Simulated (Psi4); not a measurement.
# C2H6Se (dimethyl selenide) at CAM-B3LYP/cc-pVDZ

Aim: the vertical singlet–triplet gap of C2H6Se (dimethyl selenide) at CAM-B3LYP/cc-pVDZ, from 2 runs. 

Program for the calculation: Psi4 1.11.

1 further run of the same task is left out (set aside as unsound or not needed).

### Step 1. Starting point

The species is C2H6Se (9 atoms), meant as a singlet with charge 0. As SMILES, `C[Se]C`. The coordinates come from a PBE0-D4/def2-TZVP relaxation.

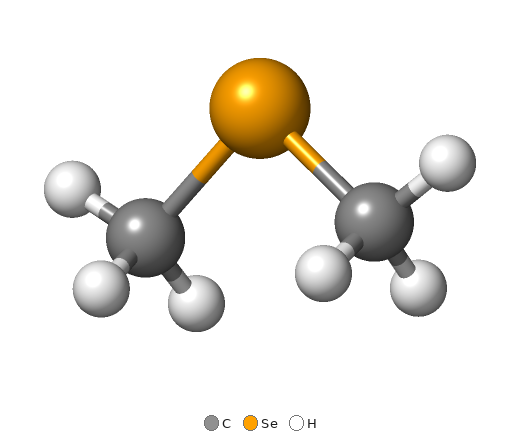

Viewed from a chosen angle; carbon grey, selenium orange, hydrogen white.

### Step 2. A single-point energy at CAM-B3LYP/cc-pVDZ

job.dat

```
memory 1600 MB

molecule mol {
  0 1
  C     -1.12325321     1.26309294    -2.15050833
  Se     2.14880758     1.07657697    -0.50682455
  C      1.18240164    -1.27140774     2.13803614
  H     -1.68676954    -0.59299606    -2.84063631
  H     -0.92483197     2.54980746    -3.74543718
  H     -2.53790219     2.00443250    -0.85113265
  H     -0.29895467    -0.45769167     3.31420168
  H      0.55104414    -3.05285255     1.32110753
  H      2.85632104    -1.60664515     3.28869037
  units bohr
  symmetry c1
}

set {
  puream true
  e_convergence 1e-09
  d_convergence 1e-08
  scf_type pk
  dft_radial_points 99
  dft_spherical_points 590
}

result, w = energy("cam-b3lyp/cc-pVDZ", return_wfn=True)
oeprop(w, "MAYER_INDICES", "WIBERG_LOWDIN_INDICES", "LOWDIN_CHARGES")
print_variables()
```

Command:

```console
$ psi4 -n 1 job.dat job.out
```

job.out:

```text
[...]
  Running in c1 symmetry.
[...]
  Nuclear repulsion =  187.068899508428473
[...]
  Multiplicity = 1
[...]
  Nalpha       = 26
  Nbeta        = 26
[...]
    Number of basis functions: 85
[...]
   @RKS iter   1: -2481.06007728695295   -2.61431e+00   1.08892e-02 DIIS/ADIIS
[...]
   @RKS iter  10: -2481.40845935615653   -4.54747e-12   4.49618e-09 DIIS
[...]
    Orbital Energies [Eh]
    ---------------------
    Doubly Occupied:
       1A   -453.965091     2A    -58.147593     3A    -52.203518
       4A    -52.202408     5A    -52.199757     6A    -10.276386
       7A    -10.276364     8A     -7.884568     9A     -5.832300
      10A     -5.827897    11A     -5.817592    12A     -2.183551
      13A     -2.183087    14A     -2.174389    15A     -2.170883
      16A     -2.169210    17A     -0.853152    18A     -0.777457
      19A     -0.667109    20A     -0.499642    21A     -0.498587
      22A     -0.480772    23A     -0.472772    24A     -0.405359
      25A     -0.359731    26A     -0.262376
[...]
  @RKS Final Energy: -2481.40845935615653
   => Energetics <=
    Nuclear Repulsion Energy =            187.0688995084284727
    One-Electron Energy =               -3822.0022423177229030
    Two-Electron Energy =                1231.0293070700513454
    DFT Exchange-Correlation Energy =     -77.5044236169133427
    Empirical Dispersion Energy =           0.0000000000000000
    VV10 Nonlocal Energy =                  0.0000000000000000
    Total Energy =                      -2481.4084593561565271
[...]
 Multipole Moments:
 ------------------------------------------------------------------------------------
     Multipole            Electronic (a.u.)      Nuclear  (a.u.)        Total (a.u.)
 ------------------------------------------------------------------------------------
 L = 1.  Multiply by 2.5417464519 to convert [e a0] to [Debye]
 Dipole X            :          8.7186789           -9.1958006           -0.4771217
 Dipole Y            :          4.4460657           -4.6893379           -0.2432722
 Dipole Z            :         -2.0595502            2.1722450            0.1126948
 Magnitude           :                                                    0.5472902
[...]
```

Run time: 34 s. Hardware: 1 thread of Intel Xeon Platinum 8488C (Sapphire Rapids), shared host; peak memory 1.1 GiB.

### Step 3. The triplet: energy and gradient at UCAM-B3LYP/cc-pVDZ

job.dat

```
memory 1.6 GB

molecule {
  0 3
  C     -0.594400     0.668400    -1.138000
  Se     1.137100     0.569700    -0.268200
  C      0.625700    -0.672800     1.131400
  H     -0.892600    -0.313800    -1.503200
  H     -0.489400     1.349300    -1.982000
  H     -1.343000     1.060700    -0.450400
  H     -0.158200    -0.242200     1.753800
  H      0.291600    -1.615500     0.699100
  H      1.511500    -0.850200     1.740300
  symmetry c1
  no_reorient
  no_com
}

set globals {
  basis                cc-pVDZ
  reference            uks
  puream               true
  e_convergence        1e-09
  d_convergence        1e-08
  scf_type             pk
  dft_radial_points    99
  dft_spherical_points 590
  maxiter              200
}

result, w = gradient("cam-b3lyp", return_wfn=True)
oeprop(w, "DIPOLE", "WIBERG_LOWDIN_INDICES", "LOWDIN_CHARGES", title="CAM-B3LYP")
```

Command:

```console
$ psi4 job.dat job.out -n 1
```

job.out:

```text
[...]
  Running in c1 symmetry.
[...]
  Nuclear repulsion =  187.068899557279138
[...]
  Multiplicity = 3
[...]
  Nalpha       = 27
  Nbeta        = 25
[...]
    Number of basis functions: 85
[...]
   @UKS iter   1: -2480.86856418844900   -2.42280e+00   1.10522e-02 DIIS/ADIIS
[...]
   @UKS iter  14: -2481.23566361775920   -2.00089e-11   9.66815e-09 DIIS
[...]
   @S^2 Observed:                2.004503637E+00
[...]
  @UKS Final Energy: -2481.23566361775920
   => Energetics <=
    Nuclear Repulsion Energy =            187.0688995572791384
    One-Electron Energy =               -3820.5082800665168179
    Two-Electron Energy =                1229.7143320181135095
    DFT Exchange-Correlation Energy =     -77.5106151266351020
    Empirical Dispersion Energy =           0.0000000000000000
    VV10 Nonlocal Energy =                  0.0000000000000000
    Total Energy =                      -2481.2356636177592009
[...]
  -Total Gradient:
     Atom            X                  Y                   Z
    ------   -----------------  -----------------  -----------------
       1        0.037647148015     0.009149365316     0.004205149168
       2       -0.087261584378    -0.044499781622     0.020593501828
       3        0.025249369492     0.022886095229    -0.019024736717
       4        0.007252275392     0.009513066404     0.002367238519
       5       -0.005099813878    -0.002886954964     0.001578533297
       6        0.010678363248    -0.001047346161    -0.005717396398
       7        0.010214580888    -0.000562470985    -0.006464962766
       8        0.006801467503     0.009932131441     0.001564117026
       9       -0.005486914249    -0.002486700914     0.000899766560
[...]
 Multipole Moments:
 ------------------------------------------------------------------------------------
     Multipole            Electronic (a.u.)      Nuclear  (a.u.)        Total (a.u.)
 ------------------------------------------------------------------------------------
 L = 1.  Multiply by 2.5417464519 to convert [e a0] to [Debye]
 Dipole X            :        -71.7109113           71.3732550           -0.3376563
 Dipole Y            :        -35.5699323           35.3977829           -0.1721494
 Dipole Z            :         16.9000094          -16.8200743            0.0799351
 Magnitude           :                                                    0.3873459
[...]
```

Wall time 1.7 min (1 thread of Intel Xeon Platinum 8488C (Sapphire Rapids), shared host); peak memory 1.2 GiB.

### Step 4. Results

At CAM-B3LYP/cc-pVDZ:

| quantity | value |
| --- | --- |
| singlet: total energy | -2481.40846 Eh |
| singlet: dipole moment | 1.39 D |
| singlet: HOMO energy | -7.14 eV |
| singlet: LUMO energy | 2.00 eV |
| singlet: HOMO–LUMO gap | 9.14 eV |
| triplet: total energy | -2481.23566 Eh |
| triplet: dipole moment | 0.98 D |
| triplet: HOMO energy (highest over α and β) | -2.62 eV |
| triplet: ⟨S²⟩ | 2.005 |
| triplet: largest force on an atom | 5.147 eV/Å |
| vertical energy of the triplet above the singlet | 4.702 eV |

**Reading.** At this shape the triplet lies 4.70 eV (108 kcal/mol) above the singlet.
